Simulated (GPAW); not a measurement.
# Work function of WSi2P4 monolayer at several levels

Aim: the work function of both faces of WSi2P4 monolayer, and its spread over functionals and bases. Where a layer proves gapped, the work function hangs on where the smearing puts the Fermi level, and the band edges take its place.

Program: GPAW 26.7.0. Level of theory: GPAW, PAW setups; layer in a repeated cell with vacuum, relaxation of atoms and in-plane cell, in the first sound run; inputs show where later runs differ. Results are calculated unless marked as measured.

## 1. Set-up

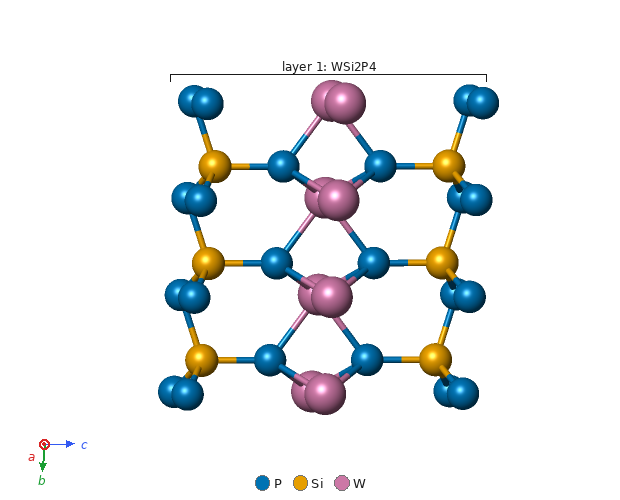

The starting structure, seen from the side, with the c axis across the page (phosphorus blue, silicon orange, tungsten pink). 1×3×1 cells are drawn. Bonds to atoms that aren't drawn are left out. Some periodic images of atoms are drawn too.

The cell holds 7 atoms: 4 P, 2 Si and 1 W. Cell: a = 3.480 Å, b = 3.480 Å, c = 22.511 Å, α = 90.0°, β = 90.0°, γ = 120.0°. Vacuum lies along c.

## 2. Relaxing the atoms

The atoms are relaxed first, since the surface dipole, and with it the work function, follows the positions of the outer layers.

The input, run.py:

```python
import json
import numpy as np
from ase import Atoms
from ase.filters import FrechetCellFilter
from ase.optimize import BFGS
from gpaw import GPAW, PW

slab = Atoms(
    ['P', 'Si', 'P', 'W', 'P', 'Si', 'P'],
    positions=[
        [0.00000, 0.00000, 7.00000],
        [-0.00000, 2.00918, 7.64444],
        [-0.00000, 2.00918, 9.75444],
        [0.00000, 0.00000, 11.25553],
        [-0.00000, 2.00918, 12.75661],
        [-0.00000, 2.00918, 14.86661],
        [0.00000, 0.00000, 15.51105]],
    cell=[[3.48, 0.0, 0.0], [-1.74, 3.01377, 0.0], [0.0, 0.0, 22.5111]],
    pbc=[True, True, True])

slab.calc = GPAW(mode=PW(600), xc='PBE', kpts={'size': (9, 9, 1), 'gamma': True},
                 occupations={'name': 'fermi-dirac', 'width': 0.05}, nbands='200%',
                 convergence={'density': 1e-05}, maxiter=200,
                 symmetry={'tolerance': 1e-3}, txt='slab.txt')
result = {}
# The in-plane cell is free; stress needs a cell that repeats along all three vectors
path = []
opt = BFGS(FrechetCellFilter(slab, mask=[1, 1, 0, 0, 0, 1]), maxstep=0.2)
opt.attach(lambda: path.append((slab.get_potential_energy(), slab.positions.tolist(), slab.get_forces().tolist())))
result['relaxed'] = bool(opt.run(fmax=0.02, steps=45))
result['path'] = path
result['cell'] = slab.cell.tolist()
print('in-plane lattice', slab.cell.cellpar().round(4)[[0, 1, 5]])
energy = slab.get_potential_energy()
fermi = slab.calc.get_fermi_level()
v = slab.calc.get_electrostatic_potential().mean((0, 1)) - fermi
n = slab.calc.get_pseudo_density().mean((0, 1))
L = slab.cell[2, 2]
z = np.arange(len(v)) * L / len(v)
low, high = slab.positions[:, 2].min(), slab.positions[:, 2].max()
below, above = np.interp([low - 4.8, high + 4.8], z, v)
slopes = [np.interp(x, z, np.gradient(v, z)) for x in (low - 4.8, high + 4.8)]
eps = np.array([[slab.calc.get_eigenvalues(k, s) for k in range(len(slab.calc.get_ibz_k_points()))]
                for s in range(slab.calc.get_number_of_spins())]) - fermi
top, bottom = eps[eps < 0].max(), eps[eps > 0].min()
dipole = slab.get_dipole_moment()[2]
print(f'energy {energy:.4f} eV, Fermi level {fermi:.4f} eV, dipole {dipole:.5f} e A')
print(f'potential 4.8 A off the faces, from the Fermi level: lower {below:.4f} eV, upper {above:.4f} eV')
print(f'slope of the potential there: lower {slopes[0]:.5f}, upper {slopes[1]:.5f} eV/A')
print(f'nearest levels on the mesh: {top:.4f} and {bottom:.4f} eV')
print('magnetic moment', round(slab.get_magnetic_moment(), 3))
result.update(energy=energy, fermi=fermi, dipole=dipole, below=below, above=above, slopes=slopes, edges=[top, bottom],
              z=z.tolist(), v=v.tolist(), n=n.tolist(), positions=slab.positions.tolist(),
              forces=slab.get_forces(apply_constraint=False).tolist(), moments=slab.get_magnetic_moments().tolist())
json.dump(result, open('result.json', 'w'))
```

The run is started by

```console
$ OMP_NUM_THREADS=1 OPENBLAS_NUM_THREADS=1 python run.py
```

Log:

```text
Step          Energy          fmax
BFGS:    0      -43.660972        3.611894
BFGS:    1      -44.351068        3.144981
BFGS:    2      -45.349911        1.279392
BFGS:    3      -45.395617        0.640853
BFGS:    4      -45.444451        0.573027
BFGS:    5      -45.501182        0.701730
BFGS:    6      -45.555841        0.686527
BFGS:    7      -45.594863        0.488793
BFGS:    8      -45.613336        0.350039
BFGS:    9      -45.620392        0.276568
BFGS:   10      -45.624909        0.210317
BFGS:   11      -45.632277        0.277561
BFGS:   12      -45.639106        0.238745
BFGS:   13      -45.642182        0.090564
BFGS:   14      -45.642584        0.011883
in-plane lattice [  3.4639   3.4639 120.    ]
energy -45.6426 eV, Fermi level 1.8901 eV, dipole -0.00089 e A
potential 4.8 A off the faces, from the Fermi level: lower 4.8238 eV, upper 4.8262 eV
slope of the potential there: lower -0.00077, upper -0.00063 eV/A
nearest levels on the mesh: -0.4252 and 0.4251 eV
magnetic moment 0.0
```

Wall time 18 min (1 thread of Arm Neoverse V1, shared host); peak memory 0.64 GiB.

Numbers from this step:

| Property | Result |
| --- | --- |
| dipole along the normal | -8.85e-4 e·Å |
| levels nearest the Fermi level on the mesh | -0.4252, 0.4251 eV from the Fermi level |

The electrostatic potential energy of an electron (without an applied field's), less the Fermi level, planar mean oscillates, so the rows of the table below give means over windows of 2.5 Å about each position, cut where the curve ends. Its maxima inside the range that stand out by 2 % of the span (Å: eV): 7.1: -11.5, 8.7: 1.16, 10.5: -7.47, 12.0: -7.47, 13.8: 1.16, 15.4: -11.5. Its minima: 6.6: -15.2, 7.5: -13.3, 9.8: -13.4, 11.3: -20.1, 12.7: -13.4, 15.0: -13.3, 15.9: -15.2.

The electrostatic potential energy of an electron (without an applied field's), less the Fermi level, planar mean by z; means over each step:

```csv
z (Å),"electrostatic potential energy of an electron (without an applied field's), less the Fermi level, planar mean (eV)"
0.0,4.82
2.5,4.82
5.0,2.33
7.5,-9.05
10.0,-8.98
12.5,-9.07
15.0,-8.99
17.5,2.26
20.0,4.82
```

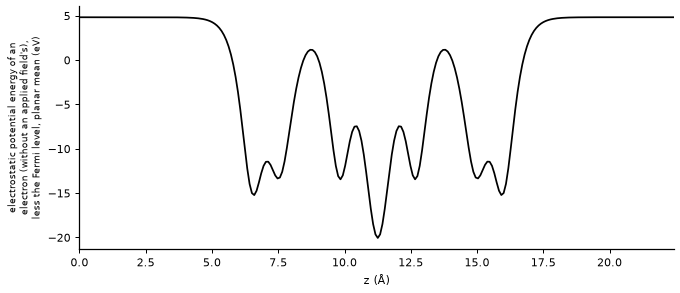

Electrostatic potential energy of an electron (without an applied field's), less the Fermi level, planar mean, plotted against z.

The pseudo valence density, planar mean oscillates, so the rows of the table below give means over windows of 2 Å about each position, cut where the curve ends. Its maxima inside the range that stand out by 2 % of the span (Å: e/Å³): 7.0: 0.427, 11.3: 1.29, 15.5: 0.427. Its minima: 8.6: 0.151, 13.9: 0.151.

Pseudo valence density, planar mean against z; means over each step:

| z (Å) | pseudo valence density, planar mean (e/Å³) |
| --- | --- |
| 2 | 1.3e-5 |
| 4 | 0.00458 |
| 6 | 0.222 |
| 8 | 0.229 |
| 10 | 0.408 |
| 12 | 0.642 |
| 14 | 0.197 |
| 16 | 0.299 |
| 18 | 0.0193 |
| 20 | 5.7e-5 |

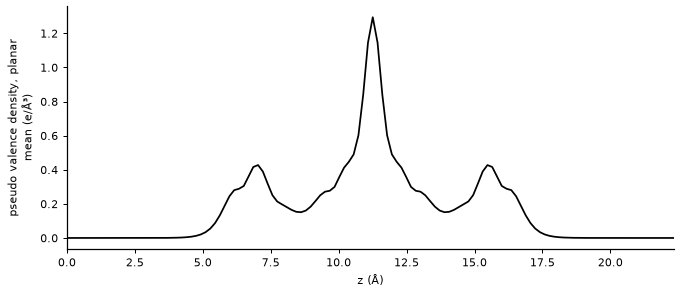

Pseudo valence density, planar mean against z.

The relaxation lowered the energy of the cell by 1.99 eV (energies extrapolated to zero smearing; the optimiser's log prints free energies). The largest force left on a free atom is 0.012 eV/Å.

## 3. The slab's potential

With the geometry fixed, the planar mean of the potential gives the vacuum level on each side.

This step: GPAW, PAW setups; slab in vacuum (GPAW 26.7.0).

The cell differs from the one that the last finished run ended in (c 22.511 → 23.465 Å).

run.py, as its differences from that of step 2:

```diff
@@ -3,4 +3,2 @@
 from ase import Atoms
-from ase.filters import FrechetCellFilter
-from ase.optimize import BFGS
 from gpaw import GPAW, PW
@@ -10,25 +8,18 @@
     positions=[
-        [0.00000, 0.00000, 7.00000],
-        [-0.00000, 2.00918, 7.64444],
-        [-0.00000, 2.00918, 9.75444],
-        [0.00000, 0.00000, 11.25553],
-        [-0.00000, 2.00918, 12.75661],
-        [-0.00000, 2.00918, 14.86661],
-        [0.00000, 0.00000, 15.51105]],
-    cell=[[3.48, 0.0, 0.0], [-1.74, 3.01377, 0.0], [0.0, 0.0, 22.5111]],
-    pbc=[True, True, True])
+        [0.00000, -0.00000, 7.00000],
+        [-0.00000, 1.99988, 8.03608],
+        [-0.00000, 1.99988, 10.30122],
+        [0.00000, 0.00000, 11.73232],
+        [-0.00000, 1.99988, 13.16341],
+        [-0.00000, 1.99988, 15.42855],
+        [0.00000, -0.00000, 16.46463]],
+    cell=[[3.46389, -0.0, 0.0], [-1.73194, 2.99982, 0.0], [0.0, 0.0, 23.4646]],
+    pbc=[True, True, False])
 
-slab.calc = GPAW(mode=PW(600), xc='PBE', kpts={'size': (9, 9, 1), 'gamma': True},
+slab.calc = GPAW(mode=PW(400), xc='PBE', kpts={'size': (9, 9, 1), 'gamma': True},
                  occupations={'name': 'fermi-dirac', 'width': 0.05}, nbands='200%',
                  convergence={'density': 1e-05}, maxiter=200,
+                 poissonsolver={'dipolelayer': 'xy'},
                  symmetry={'tolerance': 1e-3}, txt='slab.txt')
 result = {}
-# The in-plane cell is free; stress needs a cell that repeats along all three vectors
-path = []
-opt = BFGS(FrechetCellFilter(slab, mask=[1, 1, 0, 0, 0, 1]), maxstep=0.2)
-opt.attach(lambda: path.append((slab.get_potential_energy(), slab.positions.tolist(), slab.get_forces().tolist())))
-result['relaxed'] = bool(opt.run(fmax=0.02, steps=45))
-result['path'] = path
-result['cell'] = slab.cell.tolist()
-print('in-plane lattice', slab.cell.cellpar().round(4)[[0, 1, 5]])
 energy = slab.get_potential_energy()
```

Log:

```text
energy -45.6239 eV, Fermi level 1.6174 eV, dipole 0.00063 e A
potential 4.8 A off the faces, from the Fermi level: lower 4.8303 eV, upper 4.8198 eV
slope of the potential there: lower -0.00006, upper 0.00006 eV/A
nearest levels on the mesh: -0.4253 and 0.4251 eV
magnetic moment 0.0
```

It took 50 s on 1 thread; peak memory 0.23 GiB.

This step gave:

* dipole along the normal: 6.30e-4 e·Å
* levels nearest the Fermi level on the mesh: -0.4253, 0.4251 eV from the Fermi level
* upper work function: 4.820 eV
* lower work function: 4.830 eV
* upper ionisation energy: 5.245 eV

The electrostatic potential energy of an electron (without an applied field's), less the Fermi level, planar mean oscillates, so the rows of the table below give means over windows of 1.68 Å about each position, cut where the curve ends. Its maxima inside the range that stand out by 2 % of the span (Å: eV): 7.5: -11.4, 9.2: 1.18, 10.9: -7.41, 12.6: -7.42, 14.2: 1.18, 15.9: -11.4. Its minima: 7.0: -15.2, 8.0: -13.4, 10.4: -13.3, 11.7: -20.1, 13.1: -13.3, 15.5: -13.4, 16.4: -15.2.

Table of electrostatic potential energy of an electron (without an applied field's), less the Fermi level, planar mean by z; means over each step:

```csv
z (Å),"electrostatic potential energy of an electron (without an applied field's), less the Fermi level, planar mean (eV)"
0.84,4.83
2.52,4.83
4.20,4.80
5.88,1.19
7.56,-12.5
9.24,-2.41
10.92,-12.3
12.60,-12.0
14.28,-2.37
15.96,-12.6
17.64,1.64
19.32,4.79
21.00,4.82
22.68,4.82
```

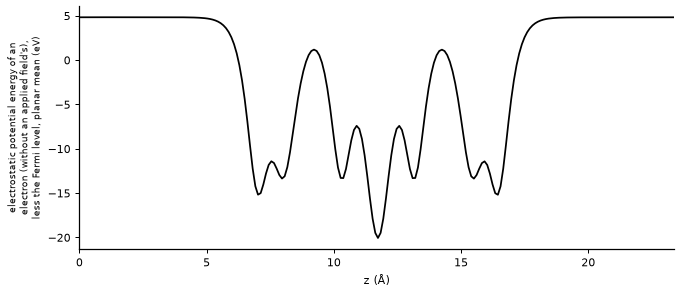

Electrostatic potential energy of an electron (without an applied field's), less the Fermi level, planar mean against z.

The pseudo valence density, planar mean oscillates, so the rows of the table below give means over windows of 2.5 Å about each position, cut where the curve ends. Its maxima inside the range that stand out by 2 % of the span (Å: e/Å³): 7.5: 0.424, 11.7: 1.29, 15.9: 0.424. Its minima: 9.0: 0.151, 14.5: 0.151.

Pseudo valence density, planar mean against z; means over each step:

```
z (Å)  pseudo valence density, planar mean (e/Å³)
  2.5                                      2.3e-5
  5.0                                      0.0302
  7.5                                       0.287
 10.0                                       0.299
 12.5                                       0.616
 15.0                                       0.246
 17.5                                       0.138
 20.0                                      4.0e-4
 22.5                                           0
```

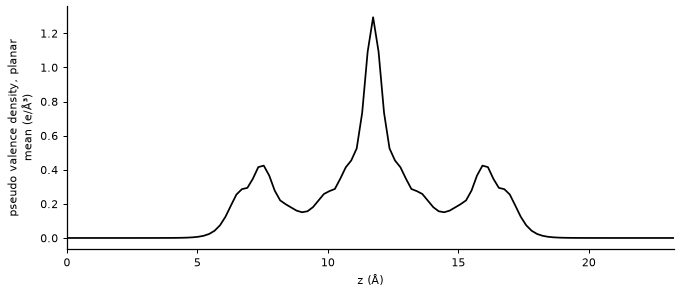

Pseudo valence density, planar mean, plotted against z.

The layer is gapped, so the Fermi level lies somewhere inside the gap, set by smearing and numerics, and these work functions are no property of the material; the band edges below the vacuum level are. The potential is flat to 5.7e-5 eV/Å where it is read, so the vacuum is wide enough.

## 4. Self-consistent run: xc = "LDA"

The same geometry under LDA, to see how far the functional moves the levels against the vacuum.

run.py, as its differences from that of step 3:

```diff
@@ -18,3 +18,3 @@
 
-slab.calc = GPAW(mode=PW(400), xc='PBE', kpts={'size': (9, 9, 1), 'gamma': True},
+slab.calc = GPAW(mode=PW(400), xc='LDA', kpts={'size': (9, 9, 1), 'gamma': True},
                  occupations={'name': 'fermi-dirac', 'width': 0.05}, nbands='200%',
```

Log:

```text
energy -50.4700 eV, Fermi level 1.3691 eV, dipole 0.00063 e A
potential 4.8 A off the faces, from the Fermi level: lower 5.0670 eV, upper 5.0565 eV
slope of the potential there: lower -0.00004, upper 0.00004 eV/A
nearest levels on the mesh: -0.4236 and 0.4229 eV
magnetic moment 0.0
```

Elapsed: 49 s, on 1 thread; peak memory 0.23 GiB.

Numbers from this step:

```
dipole along the normal                    : 6.31e-4 e·Å
levels nearest the Fermi level on the mesh : -0.4236, 0.4229 eV from the Fermi level
upper work function                        : 5.056 eV
lower work function                        : 5.067 eV
upper ionisation energy                    : 5.480 eV
```

The electrostatic potential energy of an electron (without an applied field's), less the Fermi level, planar mean oscillates, so the rows of the table below give means over windows of 1.68 Å about each position, cut where the curve ends. Its maxima inside the range that stand out by 2 % of the span (Å: eV): 7.5: -11.2, 9.2: 1.43, 10.9: -7.10, 12.6: -7.10, 14.2: 1.42, 15.9: -11.2. Its minima: 7.0: -14.9, 8.0: -13.1, 10.4: -13.0, 11.7: -19.7, 13.1: -13.0, 15.5: -13.1, 16.4: -15.0.

Table of electrostatic potential energy of an electron (without an applied field's), less the Fermi level, planar mean by z; means over each step:

```
z (Å)  electrostatic potential energy of an electron (without an applied field's), less the Fermi level, planar mean (eV)
 0.84                                                                                                                5.07
 2.52                                                                                                                5.07
 4.20                                                                                                                5.04
 5.88                                                                                                                1.41
 7.56                                                                                                               -12.3
 9.24                                                                                                               -2.15
10.92                                                                                                               -12.0
12.60                                                                                                               -11.7
14.28                                                                                                               -2.11
15.96                                                                                                               -12.3
17.64                                                                                                                1.85
19.32                                                                                                                5.03
21.00                                                                                                                5.06
22.68                                                                                                                5.06
```

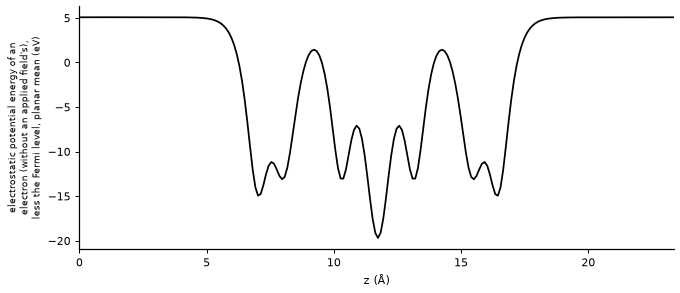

Electrostatic potential energy of an electron (without an applied field's), less the Fermi level, planar mean, plotted against z.

The pseudo valence density, planar mean oscillates, so the rows of the table below give means over windows of 2 Å about each position, cut where the curve ends. Its maxima inside the range that stand out by 2 % of the span (Å: e/Å³): 7.5: 0.424, 11.7: 1.29, 15.9: 0.424. Its minima: 9.0: 0.150, 14.5: 0.150.

Pseudo valence density, planar mean against z; means over each step:

| z (Å) | pseudo valence density, planar mean (e/Å³) |
| --- | --- |
| 2 | 3.2e-6 |
| 4 | 0.00115 |
| 6 | 0.135 |
| 8 | 0.280 |
| 10 | 0.282 |
| 12 | 0.737 |
| 14 | 0.214 |
| 16 | 0.311 |
| 18 | 0.0602 |
| 20 | 2.4e-4 |
| 22 | 0 |

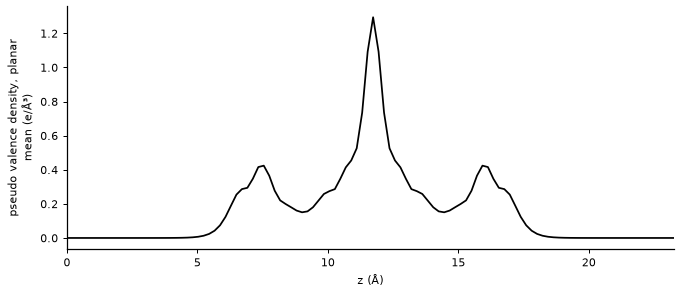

Pseudo valence density, planar mean, plotted against z.

Force by atom:

| atom | x (eV/Å) | y (eV/Å) | z (eV/Å) | size |
| --- | --- | --- | --- | --- |
| P1 | 0.000 | 0.000 | 0.287 | 0.287 |
| Si2 | 0.000 | 0.000 | -0.003 | 0.003 |
| P3 | 0.000 | 0.000 | 0.337 | 0.337 |
| W4 | 0.000 | 0.000 | 0.000 | 0.000 |
| P5 | 0.000 | 0.000 | -0.337 | 0.337 |
| Si6 | 0.000 | 0.000 | 0.003 | 0.003 |
| P7 | 0.000 | 0.000 | -0.287 | 0.287 |

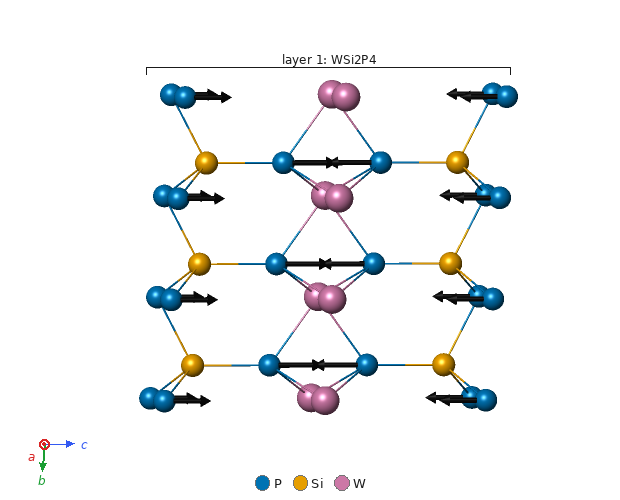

Force as arrows, the longest 0.337 eV/Å. Bonds to atoms that aren't drawn are left out. 1×3×1 cells are drawn. Some periodic images of atoms are drawn too.

The highest filled level lies 0.424 eV under the Fermi level, so the ionisation energy from the upper face is 5.056 + 0.424 = 5.480 eV, against 5.245 eV in the base run.

## 5. OptPBE vdW: xc = "optPBE-vdW"

The same geometry under optPBE-vdW, to see how far the functional moves the levels against the vacuum (the van der Waals functionals take revPBE setups).

run.py, as its differences from that of step 4:

```diff
@@ -18,3 +18,3 @@
 
-slab.calc = GPAW(mode=PW(400), xc='LDA', kpts={'size': (9, 9, 1), 'gamma': True},
+slab.calc = GPAW(mode=PW(400), xc='optPBE-vdW', kpts={'size': (9, 9, 1), 'gamma': True},
                  occupations={'name': 'fermi-dirac', 'width': 0.05}, nbands='200%',
```

Log:

```text
energy -94.1979 eV, Fermi level 1.5151 eV, dipole 0.00063 e A
potential 4.8 A off the faces, from the Fermi level: lower 5.0410 eV, upper 5.0305 eV
slope of the potential there: lower -0.00012, upper 0.00012 eV/A
nearest levels on the mesh: -0.4327 and 0.4325 eV
magnetic moment 0.0
```

It took 61 s on 1 thread; peak memory 0.37 GiB.

This step gave:

| Property | Result |
| --- | --- |
| dipole along the normal | 6.30e-4 e·Å |
| levels nearest the Fermi level on the mesh | -0.4327, 0.4325 eV from the Fermi level |
| upper work function | 5.031 eV |
| lower work function | 5.041 eV |
| upper ionisation energy | 5.463 eV |

The highest filled level lies 0.433 eV under the Fermi level, so the ionisation energy from the upper face is 5.031 + 0.433 = 5.463 eV, against 5.245 eV in the base run.

(Continued in part 2 of 3.)

[Logs are printed without paths, hosts, clocks, repeated set-up lines and the standing remarks that a program may print on its own settings, such as how far it seeks lower states.]

[Hosts, paths, dates, database ids (printed as entryN), source tags and the programs' standing remarks are cut or masked in the printed files.]
